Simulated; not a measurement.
```sh
dft run in.yaml --threads 2 --pin off --events-out ev --progress --plain --max-ram 4352MiB
```

```yaml
crystal:
  periodic: [false, false, false]
  atoms:
    - {symbol: B, position_ang: [-0.358959, -2.436248, 0.891018]}
    - {symbol: C, position_ang: [0.311434, -1.183337, 0.336111]}
    - {symbol: C, position_ang: [0.840519, -0.185506, -0.101684]}
    - {symbol: Br, position_ang: [-2.022335, 1.609350, -1.127850]}
    - {symbol: H, position_ang: [1.302289, 0.696077, -0.489009]}
    - {symbol: H, position_ang: [-2.574285, 2.779983, -1.715813]}
basis:
  gaussian: {orbitals: def2-TZVPP}
hamiltonian: {xc: {name: B3LYP}, dispersion: d4}
```

Describe the molecule in this file.

The species is C₂H₂BBr. Judged by distances it falls into 2 fragments: C2HB, HBr. The point group is Cs. All atoms lie on one plane. Coordination: 2 C linear.

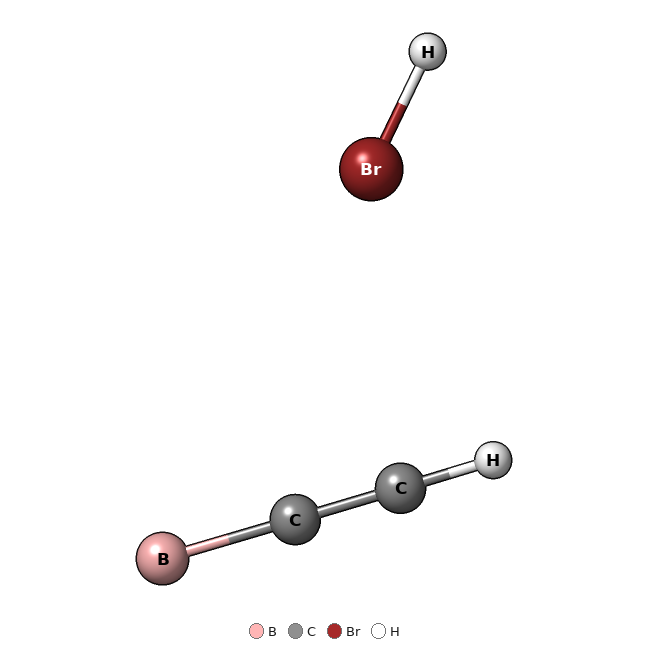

Time and hardware: the B3LYP-D4/def2-TZVPP run behind this (6 atoms in its input) needed 2 s of wall time on 2 threads of AMD EPYC 7B13. The host was shared with other jobs. The program was a development build.
